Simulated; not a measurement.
# CH$_{6}$Si: molecular dynamics (part 1 of 3)

System: CH$_{6}$Si.
Method: RKS PBE-D4/def2-SVP.

It belongs to a series of runs on one base structure; here: dynamics from the highest image of the converged band. Figures and captions count atoms from 1; the log counts them from 0 in places.

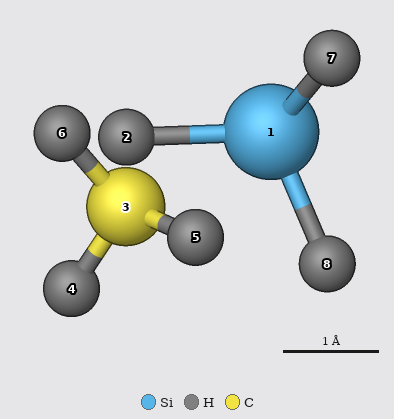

The structure as given in the input (ball-and-stick view, seen at a tilt; atoms are numbered from 1 in the order of the input). Bond lengths as drawn: C–H 1.10 to 1.11 Å and H–Si 1.51 to 1.53 Å.

Results in brief

```json
{"quantity": "outcome", "value": "finished"}
{"quantity": "mean temperature over the second half", "value": "483 K"}
{"quantity": "trajectory", "value": "200 steps, 100 fs"}
{"quantity": "ensemble", "value": "nve"}
{"quantity": "temperature in the input", "value": "100.0 K"}
{"quantity": "time step", "value": "0.5 fs"}
{"quantity": "potential energy (last step)", "value": "−9000.6452 eV"}
{"quantity": "mean-field energy (last step)", "value": "−9000.5698 eV"}
{"quantity": "largest force (length of the vector) (last step)", "value": "3.695 eV/Å"}
{"quantity": "hardware", "value": "1 thread of AMD EPYC (Zen 3), 32 GiB of memory available, shared host"}
{"quantity": "wall time", "value": "3.5 min"}
{"quantity": "peak memory", "value": "0.12 GiB"}
```

So short a trajectory is not equilibrated.

Input
```yaml
crystal:
  periodic: [false, false, false]
  atoms:
    - { symbol: Si, position_ang: [-0.378246, -0.047591, 0.409518] }
    - { symbol: H, position_ang: [0.780088, -0.181947, 1.403084] }
    - { symbol: C, position_ang: [1.9252, -0.006888, 0.387989] }
    - { symbol: H, position_ang: [2.361493, -0.99969, 0.59908] }
    - { symbol: H, position_ang: [2.038068, 0.252026, -0.677792] }
    - { symbol: H, position_ang: [2.379069, 0.775906, 1.022762] }
    - { symbol: H, position_ang: [-0.347309, 1.303595, -0.265828] }
    - { symbol: H, position_ang: [-0.277965, -1.095412, -0.674013] }
basis:
  gaussian: { orbitals: def2-SVP }
hamiltonian:
  xc: pbe
  dispersion: d4
md:
  timestep: 0.5
  n_steps: 200
  ensemble: nve
  temperature: 100.0
  initial_velocities: maxwell_boltzmann
  seed: 2618
```

Launch command:
```bash
dft run input.yaml --threads 1 --pin off --max-ram 2048MiB --backend cpu --events-out ev --progress --plain --runs-dir out
```

Output
```
Engine: dft, x86_64-unknown-linux-gnu
Functional definition: PBE
  parameter kappa = 0.804
  parameter beta = 0.06672455060314922
  exchange = pbe_x(kappa = kappa, mu = beta*pi^2/3)
  correlation = pbe_c(beta = beta)
702 factors; their error is unknown
mean field evaluation 1: about -8991.9755 eV, gradient 5.4e1 eV
mean field evaluation 2: about -8969.6704 eV, gradient 8.9e1 eV
mean field evaluation 4: about -8999.8978 eV, gradient 9.5e0 eV
mean field evaluation 8: about -9000.3599 eV, gradient 6.2e-2 eV
mean field evaluation 16: about -9000.3163 eV, gradient 7.1e-5 eV
mean field -9000.31632000 eV, -330.7555241264 hartree, gradient 7.1e-5 eV, S^2 0.000000; 0 other end points of the search recorded, 0 dependent functions left out
the calculation of the forces begins
reference -9000.31635158 eV, -330.7555252870 hartree; 13, 13 occupied and 49, 49 virtual orbitals, 702 factors
md step     0: t =     0.00 fs  T =   100.0 K  F+E_penalty+E_count = -9000.42332247 eV  E_kin = 0.077556 eV  conserved = -9000.34576647 eV  (25 SCF iters)
these checks for a lower state are left out or cut short: starts, cluster_reference, orbital_swaps, neighbouring_geometries, increment
702 factors; their error is unknown
mean field -9000.31473574 eV, -330.7554659061 hartree, gradient 1.2e-5 eV, S^2 0.000000; 0 other end points of the search recorded, 0 dependent functions left out
the calculation of the forces begins
reference -9000.31476734 eV, -330.7554670674 hartree; 13, 13 occupied and 49, 49 virtual orbitals, 702 factors
md step     1: t =     0.50 fs  T =    98.2 K  F+E_penalty+E_count = -9000.42193234 eV  E_kin = 0.076187 eV  conserved = -9000.34574535 eV  (28 SCF iters)
[... from here on the SCF iterations and repeated set-up lines of each step are left out, up to the last step ...]
md step     2: t =     1.00 fs  T =    93.0 K  F+E_penalty+E_count = -9000.41781846 eV  E_kin = 0.072146 eV  conserved = -9000.34567289 eV  (28 SCF iters)
md step     3: t =     1.50 fs  T =    85.8 K  F+E_penalty+E_count = -9000.41213747 eV  E_kin = 0.066566 eV  conserved = -9000.34557159 eV  (28 SCF iters)
md step     4: t =     2.00 fs  T =    78.7 K  F+E_penalty+E_count = -9000.40648452 eV  E_kin = 0.061007 eV  conserved = -9000.34547716 eV  (28 SCF iters)
md step     5: t =     2.50 fs  T =    73.4 K  F+E_penalty+E_count = -9000.40233839 eV  E_kin = 0.056914 eV  conserved = -9000.34542425 eV  (21 SCF iters)
md step     6: t =     3.00 fs  T =    71.0 K  F+E_penalty+E_count = -9000.40052743 eV  E_kin = 0.055096 eV  conserved = -9000.34543098 eV  (21 SCF iters)
md step     7: t =     3.50 fs  T =    71.5 K  F+E_penalty+E_count = -9000.40095611 eV  E_kin = 0.055467 eV  conserved = -9000.34548948 eV  (21 SCF iters)
md step     8: t =     4.00 fs  T =    73.7 K  F+E_penalty+E_count = -9000.40272243 eV  E_kin = 0.057152 eV  conserved = -9000.34557085 eV  (27 SCF iters)
md step     9: t =     4.50 fs  T =    76.0 K  F+E_penalty+E_count = -9000.40455724 eV  E_kin = 0.058917 eV  conserved = -9000.34563989 eV  (27 SCF iters)
md step    10: t =     5.00 fs  T =    77.0 K  F+E_penalty+E_count = -9000.40536902 eV  E_kin = 0.059699 eV  conserved = -9000.34567002 eV  (27 SCF iters)
md step    11: t =     5.50 fs  T =    76.1 K  F+E_penalty+E_count = -9000.40466316 eV  E_kin = 0.059012 eV  conserved = -9000.34565158 eV  (27 SCF iters)
md step    12: t =     6.00 fs  T =    73.6 K  F+E_penalty+E_count = -9000.40270201 eV  E_kin = 0.057110 eV  conserved = -9000.34559202 eV  (27 SCF iters)
md step    13: t =     6.50 fs  T =    70.8 K  F+E_penalty+E_count = -9000.40039898 eV  E_kin = 0.054889 eV  conserved = -9000.34551005 eV  (27 SCF iters)
md step    14: t =     7.00 fs  T =    69.1 K  F+E_penalty+E_count = -9000.39902981 eV  E_kin = 0.053601 eV  conserved = -9000.34542842 eV  (27 SCF iters)
md step    15: t =     7.50 fs  T =    70.3 K  F+E_penalty+E_count = -9000.39987481 eV  E_kin = 0.054508 eV  conserved = -9000.34536730 eV  (27 SCF iters)
md step    16: t =     8.00 fs  T =    75.5 K  F+E_penalty+E_count = -9000.40389801 eV  E_kin = 0.058559 eV  conserved = -9000.34533951 eV  (27 SCF iters)
md step    17: t =     8.50 fs  T =    85.4 K  F+E_penalty+E_count = -9000.41154279 eV  E_kin = 0.066195 eV  conserved = -9000.34534783 eV  (27 SCF iters)
md step    18: t =     9.00 fs  T =    99.7 K  F+E_penalty+E_count = -9000.42268872 eV  E_kin = 0.077304 eV  conserved = -9000.34538438 eV  (27 SCF iters)
md step    19: t =     9.50 fs  T =   117.8 K  F+E_penalty+E_count = -9000.43677773 eV  E_kin = 0.091345 eV  conserved = -9000.34543245 eV  (26 SCF iters)
md step    20: t =    10.00 fs  T =   138.8 K  F+E_penalty+E_count = -9000.45308084 eV  E_kin = 0.107609 eV  conserved = -9000.34547160 eV  (27 SCF iters)
md step    21: t =    10.50 fs  T =   161.9 K  F+E_penalty+E_count = -9000.47103613 eV  E_kin = 0.125555 eV  conserved = -9000.34548141 eV  (27 SCF iters)
md step    22: t =    11.00 fs  T =   187.1 K  F+E_penalty+E_count = -9000.49056942 eV  E_kin = 0.145119 eV  conserved = -9000.34545056 eV  (27 SCF iters)
md step    23: t =    11.50 fs  T =   215.2 K  F+E_penalty+E_count = -9000.51227223 eV  E_kin = 0.166887 eV  conserved = -9000.34538475 eV  (27 SCF iters)
md step    24: t =    12.00 fs  T =   247.6 K  F+E_penalty+E_count = -9000.53731517 eV  E_kin = 0.192003 eV  conserved = -9000.34531234 eV  (27 SCF iters)
md step    25: t =    12.50 fs  T =   285.9 K  F+E_penalty+E_count = -9000.56701515 eV  E_kin = 0.221731 eV  conserved = -9000.34528418 eV  (29 SCF iters)
md step    26: t =    13.00 fs  T =   331.0 K  F+E_penalty+E_count = -9000.60207732 eV  E_kin = 0.256714 eV  conserved = -9000.34536332 eV  (29 SCF iters)
md step    27: t =    13.50 fs  T =   381.7 K  F+E_penalty+E_count = -9000.64167626 eV  E_kin = 0.296069 eV  conserved = -9000.34560715 eV  (28 SCF iters)
md step    28: t =    14.00 fs  T =   434.0 K  F+E_penalty+E_count = -9000.68265870 eV  E_kin = 0.336613 eV  conserved = -9000.34604550 eV  (27 SCF iters)
md step    29: t =    14.50 fs  T =   480.4 K  F+E_penalty+E_count = -9000.71920539 eV  E_kin = 0.372552 eV  conserved = -9000.34665382 eV  (28 SCF iters, 3 dispersion substeps)
md step    30: t =    15.00 fs  T =   510.6 K  F+E_penalty+E_count = -9000.74333453 eV  E_kin = 0.396009 eV  conserved = -9000.34732577 eV  (27 SCF iters, 3 dispersion substeps)
md step    31: t =    15.50 fs  T =   514.3 K  F+E_penalty+E_count = -9000.74668759 eV  E_kin = 0.398850 eV  conserved = -9000.34783752 eV  (28 SCF iters, 3 dispersion substeps)
md step    32: t =    16.00 fs  T =   485.0 K  F+E_penalty+E_count = -9000.72397995 eV  E_kin = 0.376119 eV  conserved = -9000.34786125 eV  (27 SCF iters, 3 dispersion substeps)
md step    33: t =    16.50 fs  T =   426.3 K  F+E_penalty+E_count = -9000.67772496 eV  E_kin = 0.330609 eV  conserved = -9000.34711610 eV  (26 SCF iters, 3 dispersion substeps)
md step    34: t =    17.00 fs  T =   356.1 K  F+E_penalty+E_count = -9000.62183178 eV  E_kin = 0.276148 eV  conserved = -9000.34568401 eV  (26 SCF iters, 3 dispersion substeps)
md step    35: t =    17.50 fs  T =   303.5 K  F+E_penalty+E_count = -9000.57961210 eV  E_kin = 0.235377 eV  conserved = -9000.34423470 eV  (27 SCF iters, 3 dispersion substeps)
md step    36: t =    18.00 fs  T =   296.3 K  F+E_penalty+E_count = -9000.57351643 eV  E_kin = 0.229815 eV  conserved = -9000.34370127 eV  (27 SCF iters, 3 dispersion substeps)
md step    37: t =    18.50 fs  T =   344.5 K  F+E_penalty+E_count = -9000.61164680 eV  E_kin = 0.267173 eV  conserved = -9000.34447342 eV  (27 SCF iters, 3 dispersion substeps)
md step    38: t =    19.00 fs  T =   433.6 K  F+E_penalty+E_count = -9000.68225770 eV  E_kin = 0.336248 eV  conserved = -9000.34600936 eV  (27 SCF iters, 3 dispersion substeps)
md step    39: t =    19.50 fs  T =   533.9 K  F+E_penalty+E_count = -9000.76145772 eV  E_kin = 0.414069 eV  conserved = -9000.34738895 eV  (26 SCF iters, 3 dispersion substeps)
md step    40: t =    20.00 fs  T =   617.1 K  F+E_penalty+E_count = -9000.82665362 eV  E_kin = 0.478586 eV  conserved = -9000.34806780 eV  (27 SCF iters, 3 dispersion substeps)
md step    41: t =    20.50 fs  T =   666.7 K  F+E_penalty+E_count = -9000.86514411 eV  E_kin = 0.517093 eV  conserved = -9000.34805075 eV  (27 SCF iters, 3 dispersion substeps)
md step    42: t =    21.00 fs  T =   679.8 K  F+E_penalty+E_count = -9000.87482245 eV  E_kin = 0.527208 eV  conserved = -9000.34761461 eV  (27 SCF iters, 3 dispersion substeps)
md step    43: t =    21.50 fs  T =   662.1 K  F+E_penalty+E_count = -9000.86052871 eV  E_kin = 0.513501 eV  conserved = -9000.34702740 eV  (27 SCF iters, 3 dispersion substeps)
md step    44: t =    22.00 fs  T =   623.6 K  F+E_penalty+E_count = -9000.83010352 eV  E_kin = 0.483654 eV  conserved = -9000.34644960 eV  (26 SCF iters, 3 dispersion substeps)
md step    45: t =    22.50 fs  T =   574.9 K  F+E_penalty+E_count = -9000.79181349 eV  E_kin = 0.445859 eV  conserved = -9000.34595415 eV  (27 SCF iters, 3 dispersion substeps)
md step    46: t =    23.00 fs  T =   525.4 K  F+E_penalty+E_count = -9000.75303732 eV  E_kin = 0.407466 eV  conserved = -9000.34557089 eV  (27 SCF iters, 3 dispersion substeps)
md step    47: t =    23.50 fs  T =   482.6 K  F+E_penalty+E_count = -9000.71962811 eV  E_kin = 0.374314 eV  conserved = -9000.34531418 eV  (28 SCF iters, 3 dispersion substeps)
md step    48: t =    24.00 fs  T =   451.8 K  F+E_penalty+E_count = -9000.69557163 eV  E_kin = 0.350386 eV  conserved = -9000.34518564 eV  (28 SCF iters, 3 dispersion substeps)
md step    49: t =    24.50 fs  T =   435.5 K  F+E_penalty+E_count = -9000.68288862 eV  E_kin = 0.337721 eV  conserved = -9000.34516764 eV  (28 SCF iters, 3 dispersion substeps)
md step    50: t =    25.00 fs  T =   434.1 K  F+E_penalty+E_count = -9000.68187035 eV  E_kin = 0.336648 eV  conserved = -9000.34522198 eV  (27 SCF iters, 3 dispersion substeps)
md step    51: t =    25.50 fs  T =   446.6 K  F+E_penalty+E_count = -9000.69165622 eV  E_kin = 0.346354 eV  conserved = -9000.34530218 eV  (27 SCF iters, 3 dispersion substeps)
md step    52: t =    26.00 fs  T =   471.4 K  F+E_penalty+E_count = -9000.71096807 eV  E_kin = 0.365598 eV  conserved = -9000.34537042 eV  (28 SCF iters, 3 dispersion substeps)
md step    53: t =    26.50 fs  T =   507.1 K  F+E_penalty+E_count = -9000.73870552 eV  E_kin = 0.393288 eV  conserved = -9000.34541776 eV  (28 SCF iters, 3 dispersion substeps)
md step    54: t =    27.00 fs  T =   552.7 K  F+E_penalty+E_count = -9000.77410751 eV  E_kin = 0.428633 eV  conserved = -9000.34547411 eV  (27 SCF iters, 3 dispersion substeps)
md step    55: t =    27.50 fs  T =   606.9 K  F+E_penalty+E_count = -9000.81631008 eV  E_kin = 0.470702 eV  conserved = -9000.34560761 eV  (27 SCF iters, 3 dispersion substeps)
md step    56: t =    28.00 fs  T =   667.1 K  F+E_penalty+E_count = -9000.86332542 eV  E_kin = 0.517413 eV  conserved = -9000.34591201 eV  (27 SCF iters, 3 dispersion substeps)
md step    57: t =    28.50 fs  T =   727.6 K  F+E_penalty+E_count = -9000.91075836 eV  E_kin = 0.564289 eV  conserved = -9000.34646962 eV  (27 SCF iters, 3 dispersion substeps)
md step    58: t =    29.00 fs  T =   778.2 K  F+E_penalty+E_count = -9000.95082369 eV  E_kin = 0.603537 eV  conserved = -9000.34728675 eV  (27 SCF iters, 3 dispersion substeps)
md step    59: t =    29.50 fs  T =   805.0 K  F+E_penalty+E_count = -9000.97253962 eV  E_kin = 0.624346 eV  conserved = -9000.34819354 eV  (25 SCF iters, 3 dispersion substeps)
md step    60: t =    30.00 fs  T =   794.0 K  F+E_penalty+E_count = -9000.96454953 eV  E_kin = 0.615787 eV  conserved = -9000.34876212 eV  (27 SCF iters, 3 dispersion substeps)
md step    61: t =    30.50 fs  T =   739.1 K  F+E_penalty+E_count = -9000.92160740 eV  E_kin = 0.573212 eV  conserved = -9000.34839497 eV  (27 SCF iters, 3 dispersion substeps)
md step    62: t =    31.00 fs  T =   652.6 K  F+E_penalty+E_count = -9000.85293074 eV  E_kin = 0.506144 eV  conserved = -9000.34678724 eV  (27 SCF iters, 3 dispersion substeps)
md step    63: t =    31.50 fs  T =   568.5 K  F+E_penalty+E_count = -9000.78546308 eV  E_kin = 0.440880 eV  conserved = -9000.34458275 eV  (27 SCF iters, 3 dispersion substeps)
md step    64: t =    32.00 fs  T =   528.6 K  F+E_penalty+E_count = -9000.75330271 eV  E_kin = 0.409979 eV  conserved = -9000.34332415 eV  (27 SCF iters, 3 dispersion substeps)
md step    65: t =    32.50 fs  T =   556.0 K  F+E_penalty+E_count = -9000.77529011 eV  E_kin = 0.431205 eV  conserved = -9000.34408536 eV  (27 SCF iters, 3 dispersion substeps)
md step    66: t =    33.00 fs  T =   636.6 K  F+E_penalty+E_count = -9000.83998910 eV  E_kin = 0.493739 eV  conserved = -9000.34624975 eV  (27 SCF iters, 3 dispersion substeps)
md step    67: t =    33.50 fs  T =   729.9 K  F+E_penalty+E_count = -9000.91433302 eV  E_kin = 0.566108 eV  conserved = -9000.34822499 eV  (27 SCF iters, 3 dispersion substeps)
md step    68: t =    34.00 fs  T =   796.2 K  F+E_penalty+E_count = -9000.96648299 eV  E_kin = 0.617467 eV  conserved = -9000.34901611 eV  (27 SCF iters, 3 dispersion substeps)
md step    69: t =    34.50 fs  T =   815.6 K  F+E_penalty+E_count = -9000.98126535 eV  E_kin = 0.632574 eV  conserved = -9000.34869165 eV  (27 SCF iters, 3 dispersion substeps)
md step    70: t =    35.00 fs  T =   790.0 K  F+E_penalty+E_count = -9000.96050925 eV  E_kin = 0.612692 eV  conserved = -9000.34781773 eV  (27 SCF iters, 3 dispersion substeps)
md step    71: t =    35.50 fs  T =   733.0 K  F+E_penalty+E_count = -9000.91536705 eV  E_kin = 0.568482 eV  conserved = -9000.34688461 eV  (27 SCF iters, 3 dispersion substeps)
md step    72: t =    36.00 fs  T =   661.3 K  F+E_penalty+E_count = -9000.85896729 eV  E_kin = 0.512845 eV  conserved = -9000.34612242 eV  (27 SCF iters, 3 dispersion substeps)
md step    73: t =    36.50 fs  T =   589.3 K  F+E_penalty+E_count = -9000.80258369 eV  E_kin = 0.457016 eV  conserved = -9000.34556757 eV  (27 SCF iters, 3 dispersion substeps)
md step    74: t =    37.00 fs  T =   528.0 K  F+E_penalty+E_count = -9000.75470492 eV  E_kin = 0.409528 eV  conserved = -9000.34517724 eV  (27 SCF iters, 3 dispersion substeps)
md step    75: t =    37.50 fs  T =   485.5 K  F+E_penalty+E_count = -9000.72142137 eV  E_kin = 0.376514 eV  conserved = -9000.34490734 eV  (27 SCF iters, 3 dispersion substeps)
md step    76: t =    38.00 fs  T =   467.0 K  F+E_penalty+E_count = -9000.70695954 eV  E_kin = 0.362214 eV  conserved = -9000.34474580 eV  (27 SCF iters, 3 dispersion substeps)
md step    77: t =    38.50 fs  T =   475.9 K  F+E_penalty+E_count = -9000.71382063 eV  E_kin = 0.369104 eV  conserved = -9000.34471665 eV  (27 SCF iters, 3 dispersion substeps)
md step    78: t =    39.00 fs  T =   512.6 K  F+E_penalty+E_count = -9000.74240453 eV  E_kin = 0.397533 eV  conserved = -9000.34487180 eV  (25 SCF iters, 3 dispersion substeps)
md step    79: t =    39.50 fs  T =   573.7 K  F+E_penalty+E_count = -9000.79022553 eV  E_kin = 0.444949 eV  conserved = -9000.34527679 eV  (27 SCF iters, 3 dispersion substeps)
md step    80: t =    40.00 fs  T =   651.1 K  F+E_penalty+E_count = -9000.85096979 eV  E_kin = 0.504981 eV  conserved = -9000.34598915 eV  (27 SCF iters, 3 dispersion substeps)
md step    81: t =    40.50 fs  T =   730.8 K  F+E_penalty+E_count = -9000.91379207 eV  E_kin = 0.566776 eV  conserved = -9000.34701615 eV  (27 SCF iters, 3 dispersion substeps)
md step    82: t =    41.00 fs  T =   793.4 K  F+E_penalty+E_count = -9000.96353239 eV  E_kin = 0.615294 eV  conserved = -9000.34823851 eV  (27 SCF iters, 3 dispersion substeps)
md step    83: t =    41.50 fs  T =   817.1 K  F+E_penalty+E_count = -9000.98299264 eV  E_kin = 0.633689 eV  conserved = -9000.34930385 eV  (27 SCF iters, 3 dispersion substeps)
md step    84: t =    42.00 fs  T =   785.4 K  F+E_penalty+E_count = -9000.95868867 eV  E_kin = 0.609103 eV  conserved = -9000.34958557 eV  (27 SCF iters, 3 dispersion substeps)
md step    85: t =    42.50 fs  T =   698.5 K  F+E_penalty+E_count = -9000.89018607 eV  E_kin = 0.541731 eV  conserved = -9000.34845490 eV  (26 SCF iters, 3 dispersion substeps)
```
